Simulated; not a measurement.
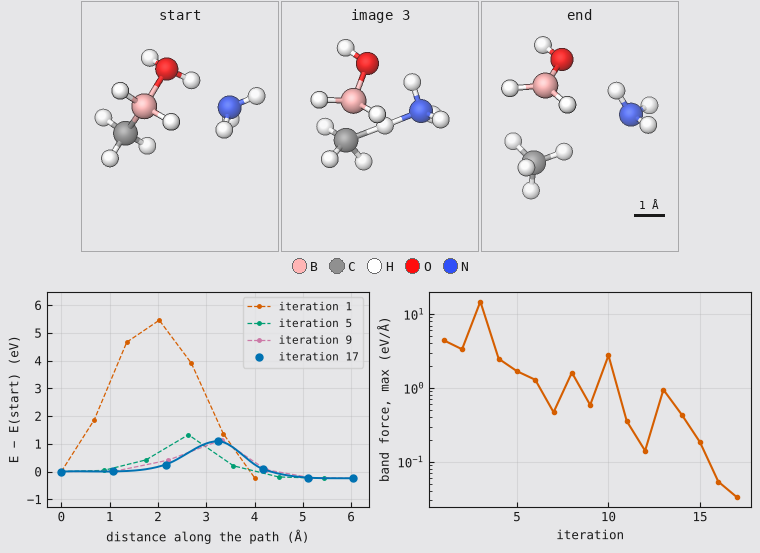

A nudged-elastic-band calculation for CH10BNO. Images are numbered from 0 (start) to 6 (end). The plot follows the band through its iterations. Style: ball-and-stick. Shown from a free direction.

Theory: RKS PBE0-D4/def2-SVP. Settings: 5 movable images; climbing image.

How did the profile develop, and is the result final?

The run is converged, with reservations. The band converged in 17 iterations. The largest component of the band force went from 4.4 to 0.033 eV/Å. The climbing image converged on the top of the path. The largest force component is 0.37 eV/Å at the start and 0.37 eV/Å at the end; unless such forces sit on atoms held in place, that end is no minimum, and the barrier measured from it can be far off. The first iteration put the highest image at 5.46 eV. Forward barrier 1.09 eV, backward barrier 1.33 eV, with image 3 at the top; the reaction energy is −0.24 eV.

Cost: the run behind this (14 atoms in its input) took 3.2 min (wall time) on 3 threads of Intel Xeon at 2.3 GHz. Launch command: `dft run in.yaml --threads 3 --pin off --events-out ev --progress --plain --max-ram 6092MiB`. The host was shared, so the time is rough. The program was a development build.
